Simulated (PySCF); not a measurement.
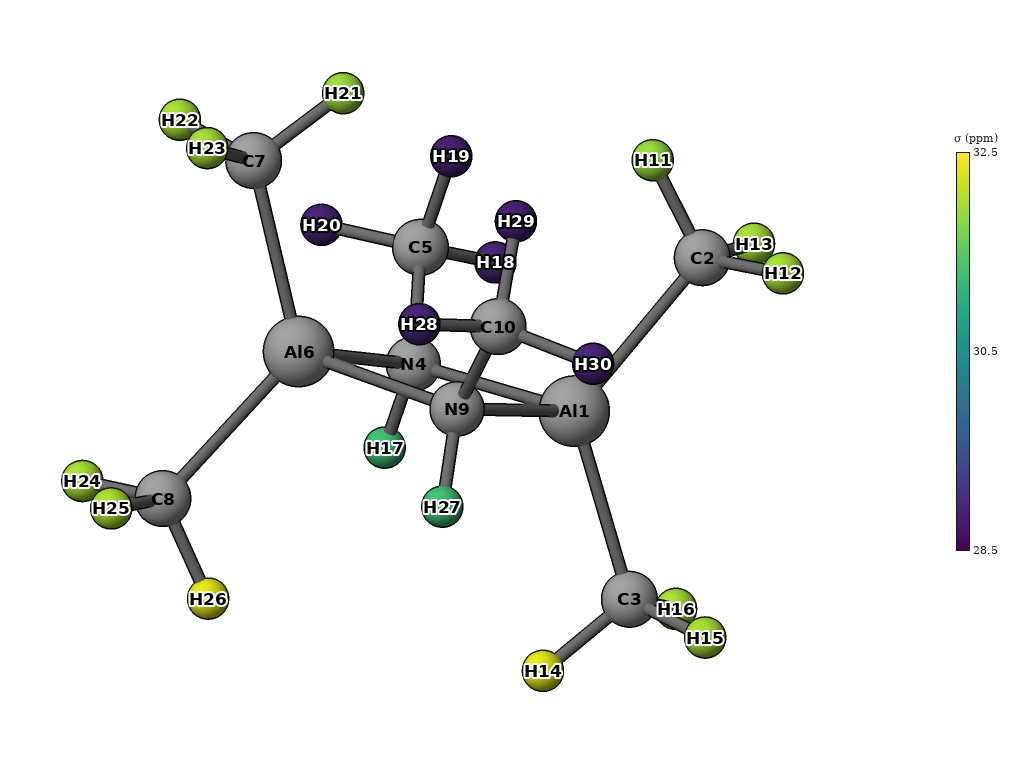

Atoms are coloured by their isotropic NMR shieldings (H only, the others grey). The geometry was computed by an optimisation with PBE0-D3(BJ)/def2-SVP. No frequency run is at hand to confirm it as a minimum. Level of theory: GIAO PBE0/pcSseg-1 (pcSseg-2 on Al) NMR shielding, non-relativistic, gas phase (PySCF 2.14.0).

Which H atom is the most shielded (lowest chemical shift)?

H14, H26 (32.30 ppm).

Which H atom is the least shielded (highest chemical shift)?

H19, H29 (28.87 ppm).

How wide is the range of H shifts?

3.43 ppm.

Give the isotropic NMR shieldings of the H atoms atom by atom.

```
atom  σ (ppm)
 H11    31.87
 H12    31.94
 H13    31.94
 H14    32.30
 H15    31.97
 H16    31.97
 H17    31.27
 H18    28.93
 H19    28.87
 H20    28.92
 H21    31.88
 H22    31.94
 H23    31.94
 H24    31.97
 H25    31.97
 H26    32.30
 H27    31.28
 H28    28.92
 H29    28.87
 H30    28.93
```

Cost: the PBE0/pcSseg-1 Al:pcSseg-2 NMR shielding run behind this (30 atoms in its input) took 89 s of wall time on 2 threads of AMD EPYC 7R43, with a peak memory of 2.4 GiB. The host was shared with other jobs, which can slow a run.
